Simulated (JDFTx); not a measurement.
## Run report: HfGe, band-structure run

HfGe (P4/mmm, 2 atoms in the cell), computed with Kohn-Sham DFT of a periodic cell, PBE, DFT+U, PseudoDojo-SR-PBE-0.5-standard, no spin polarisation (JDFTx 1.7.0 (patched build)).

The structure was built on a prototype by a generator; it need not be a known phase.

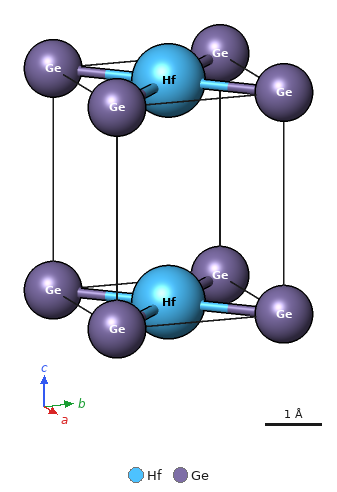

Figure 1. The structure as given in the input (ball-and-stick view of the cell of the calculation, seen slightly off an axis). An atom can appear more than once, as a periodic image.

The input:
```
lattice \
    3.2196660000     0.0000000000     0.0000000000 \
    0.0000000000     3.2196660000     0.0000000000 \
    0.0000000000     0.0000000000     4.1084277000
latt-scale 1.889726124626 1.889726124626 1.889726124626
coords-type Lattice
ion Hf     0.5000000000     0.5000000000     0.0000000000 1
ion Ge     0.0000000000     0.0000000000     0.0000000000 1

ion-species pseudo/Hf.upf
ion-species pseudo/Ge.upf
elec-cutoff 39 312
elec-ex-corr gga-PBE
elec-smearing Fermi 0.0018374661
elec-n-bands 19
add-U Hf d 0.036749
electronic-minimize nIterations 30 energyDiffThreshold 1e-06
davidson-band-ratio 1.3
forces-output-coords Cartesian
include path.kpoints
symmetries none
fix-electron-density run.$VAR

dump-name bands.$VAR
dump End Ecomponents EigStats BandEigs Kpoints Forces
```

File path.kpoints:
```
kpoint +0.0000000000 +0.0000000000 +0.0000000000 0.020000000000
kpoint +0.0000000000 +0.1250000000 +0.0000000000 0.020000000000
kpoint +0.0000000000 +0.2500000000 +0.0000000000 0.020000000000
kpoint +0.0000000000 +0.3750000000 +0.0000000000 0.020000000000
kpoint +0.0000000000 +0.5000000000 +0.0000000000 0.020000000000
kpoint +0.1000000000 +0.5000000000 +0.0000000000 0.020000000000
kpoint +0.2000000000 +0.5000000000 +0.0000000000 0.020000000000
kpoint +0.3000000000 +0.5000000000 +0.0000000000 0.020000000000
kpoint +0.4000000000 +0.5000000000 +0.0000000000 0.020000000000
kpoint +0.5000000000 +0.5000000000 +0.0000000000 0.020000000000
kpoint +0.4285714286 +0.4285714286 +0.0000000000 0.020000000000
kpoint +0.3571428571 +0.3571428571 +0.0000000000 0.020000000000
kpoint +0.2857142857 +0.2857142857 +0.0000000000 0.020000000000
kpoint +0.2142857143 +0.2142857143 +0.0000000000 0.020000000000
kpoint +0.1428571429 +0.1428571429 +0.0000000000 0.020000000000
kpoint +0.0714285714 +0.0714285714 +0.0000000000 0.020000000000
kpoint +0.0000000000 +0.0000000000 +0.0000000000 0.020000000000
kpoint +0.0000000000 +0.0000000000 +0.1250000000 0.020000000000
kpoint +0.0000000000 +0.0000000000 +0.2500000000 0.020000000000
kpoint +0.0000000000 +0.0000000000 +0.3750000000 0.020000000000
kpoint +0.0000000000 +0.0000000000 +0.5000000000 0.020000000000
kpoint +0.0000000000 +0.1000000000 +0.5000000000 0.020000000000
kpoint +0.0000000000 +0.2000000000 +0.5000000000 0.020000000000
kpoint +0.0000000000 +0.3000000000 +0.5000000000 0.020000000000
kpoint +0.0000000000 +0.4000000000 +0.5000000000 0.020000000000
kpoint +0.0000000000 +0.5000000000 +0.5000000000 0.020000000000
kpoint +0.1000000000 +0.5000000000 +0.5000000000 0.020000000000
kpoint +0.2000000000 +0.5000000000 +0.5000000000 0.020000000000
kpoint +0.3000000000 +0.5000000000 +0.5000000000 0.020000000000
kpoint +0.4000000000 +0.5000000000 +0.5000000000 0.020000000000
kpoint +0.5000000000 +0.5000000000 +0.5000000000 0.020000000000
kpoint +0.4375000000 +0.4375000000 +0.5000000000 0.020000000000
kpoint +0.3750000000 +0.3750000000 +0.5000000000 0.020000000000
kpoint +0.3125000000 +0.3125000000 +0.5000000000 0.020000000000
kpoint +0.2500000000 +0.2500000000 +0.5000000000 0.020000000000
kpoint +0.1875000000 +0.1875000000 +0.5000000000 0.020000000000
kpoint +0.1250000000 +0.1250000000 +0.5000000000 0.020000000000
kpoint +0.0625000000 +0.0625000000 +0.5000000000 0.020000000000
kpoint +0.0000000000 +0.0000000000 +0.5000000000 0.020000000000
kpoint +0.0000000000 +0.5000000000 +0.0000000000 0.020000000000
kpoint +0.0000000000 +0.5000000000 +0.1000000000 0.020000000000
kpoint +0.0000000000 +0.5000000000 +0.2000000000 0.020000000000
kpoint +0.0000000000 +0.5000000000 +0.3000000000 0.020000000000
kpoint +0.0000000000 +0.5000000000 +0.4000000000 0.020000000000
kpoint +0.0000000000 +0.5000000000 +0.5000000000 0.020000000000
kpoint +0.5000000000 +0.5000000000 +0.0000000000 0.020000000000
kpoint +0.5000000000 +0.5000000000 +0.1250000000 0.020000000000
kpoint +0.5000000000 +0.5000000000 +0.2500000000 0.020000000000
kpoint +0.5000000000 +0.5000000000 +0.3750000000 0.020000000000
kpoint +0.5000000000 +0.5000000000 +0.5000000000 0.020000000000
```

Run on 1 thread of Arm Neoverse V1, 24 GiB of memory available, shared host.

Command:
```bash
jdftx -c 1 -i bands.in -o bands.out
```

What the program printed:
```
*************** JDFTx 1.7.0 (patched build) ***************

Input parsed successfully to the following command list (including defaults):
[... the input with its defaults ...]

---------- Initializing the Grid ----------
R =
[      6.08429            0            0  ]
[            0      6.08429            0  ]
[            0            0       7.7638  ]
unit cell volume = 287.405
G =
[    1.03269          0          0  ]
[          0    1.03269          0  ]
[          0          0   0.809292  ]
Minimum fftbox size, Smin = [  52  52  64  ]
Chosen fftbox size, S = [  54  54  64  ]

---------- Initializing tighter grid for wavefunction operations ----------
R =
[      6.08429            0            0  ]
[            0      6.08429            0  ]
[            0            0       7.7638  ]
unit cell volume = 287.405
G =
[    1.03269          0          0  ]
[          0    1.03269          0  ]
[          0          0   0.809292  ]
Minimum fftbox size, Smin = [  36  36  44  ]
Chosen fftbox size, S = [  36  36  48  ]

---------- Exchange Correlation functional ----------
Initalized PBE GGA exchange.
Initalized PBE GGA correlation.

---------- Setting up pseudopotentials ----------
Width of ionic core gaussian charges (only for fluid interactions / plotting) set to 0

Reading pseudopotential file 'pseudo/Hf.upf':
  'Hf' pseudopotential, 'PBE' functional
  Generated using ONCVPSP code by D. R. Hamann
  12 valence electrons, 4 orbitals, 8 projectors, 1001 radial grid points, with lMax = 3
    5S    l: 0   occupation:  2.0   eigenvalue: -2.462799
    5P    l: 1   occupation:  6.0   eigenvalue: -1.307320
    5D    l: 2   occupation:  2.0   eigenvalue: -0.098817
    6S    l: 0   occupation:  2.0   eigenvalue: -0.187732
  Core radius for overlap checks: 2.38 bohrs.

Reading pseudopotential file 'pseudo/Ge.upf':
  'Ge' pseudopotential, 'PBE' functional
  Generated using ONCVPSP code by D. R. Hamann
  14 valence electrons, 3 orbitals, 6 projectors, 1001 radial grid points, with lMax = 2
    3D    l: 2   occupation: 10.0   eigenvalue: -1.077154
    4S    l: 0   occupation:  2.0   eigenvalue: -0.431124
    4P    l: 1   occupation:  2.0   eigenvalue: -0.143154
  Core radius for overlap checks: 1.83 bohrs.

Initialized 2 species with 2 total atoms.

Folded 50 k-points by 1x1x1 to 50 k-points.

---------- Setting up k-points, bands, fillings ----------
No reducable k-points.
Computing the number of bands and number of electrons
Calculating initial fillings.
nElectrons:  26.000000   nBands: 19   nStates: 50

----- Setting up reduced wavefunction bases (one per k-point) -----
average nbasis = 3341.060 , ideal nbasis = 3343.373

---------- Setting up ewald sum ----------
Optimum gaussian width for ewald sums = 2.345505 bohr.
Real space sum over 1089 unit cells with max indices [  5  5  4  ]
Reciprocal space sum over 1573 terms with max indices [  5  5  6  ]

---------- Allocating electronic variables ----------
Reading n from file 'run.n' ... done
Reading rhoAtom from file 'run.rhoAtom' ... done
Initializing wave functions:  linear combination of atomic orbitals

----------- Band structure minimization -------------
Minimization will be done independently for each quantum number.

---- Minimization of quantum number:     0  [ +0.0000000 +0.0000000 +0.0000000 ]  0.040000000 ----
BandDavidson: Iter:   0  Eband: -0.027189864356771
BandDavidson: Iter:   1  Eband: -0.034754765326946  dEband: -7.564901e-03
BandDavidson: Iter:   2  Eband: -0.037934089031010  dEband: -3.179324e-03
BandDavidson: Iter:   3  Eband: -0.038224996911423  dEband: -2.909079e-04
[... 765 lines of inner loops ...]
BandDavidson: Iter:   7  Eband: -0.038353377298756  dEband: -2.012002e-06
BandDavidson: Iter:   8  Eband: -0.038354066059044  dEband: -6.887603e-07
BandDavidson: Converged (dEband<1.000000e-06)
	FillingsUpdate:  mu: +0.453193181  nElectrons: 26.000000
WARNING: these k-points are no uniform mesh, so that mu and the fillings of partly filled bands are only those of these points: take mu from the calculation that made the density or potential.

Dumping 'bands.eigStats' ...
	eMin: -1.799934 at state 4 ( [ +0.000000 +0.500000 +0.000000 ] spin 0 )
	HOMO: +0.452719 at state 10 ( [ +0.428571 +0.428571 +0.000000 ] spin 0 )
	mu  : +0.453193
	LUMO: +0.453252 at state 48 ( [ +0.500000 +0.500000 +0.375000 ] spin 0 )
	eMax: +0.854275 at state 24 ( [ +0.000000 +0.400000 +0.500000 ] spin 0 )
	HOMO-LUMO gap: +0.000533
	Optical gap  : +0.018424 at state 30 ( [ +0.500000 +0.500000 +0.500000 ] spin 0 )
Done!
```

Summary:

```tsv
quantity	value
outcome	converged
space group (tolerance 0.01 Å)	P4/mmm (123)
electrons treated	26
gap on the band path	0.00 eV
wall time	40 s
peak memory	0.11 GiB
```

Notes:

Points of doubt noted for this run: coarse mesh. Spin–orbit coupling is left out, which matters for Hf.
